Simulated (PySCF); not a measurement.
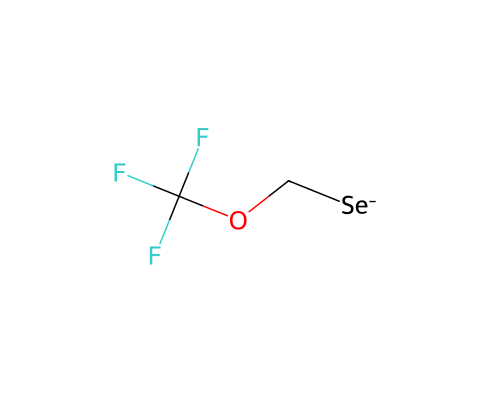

State: charge −1, singlet. Computed geometry: GFN2-xTB optimisation. No frequency run is at hand to confirm it as a minimum. Method: B3LYP/def2-SVPD, gas phase (PySCF 2.14.0).

What does the calculation give?

The species is C₂H₂F₃OSe⁻ (`FC(F)(F)OC[Se-]`).
- HOMO energy (Kohn–Sham orbital): −0.29 eV
- mean static polarisability: 84.9 bohr³

The geometry is semi-empirical. Around Se such bond lengths and angles can be off by a tenth of an ångström or more and by several degrees, and values that hang on the shape move with them.

Timing: the TDDFT B3LYP/def2-SVPD run behind this (9 atoms in its input) took 25 s (wall time) on one thread of Arm Neoverse V1, with a peak memory of 0.73 GiB. The host was shared, so the time is rough.
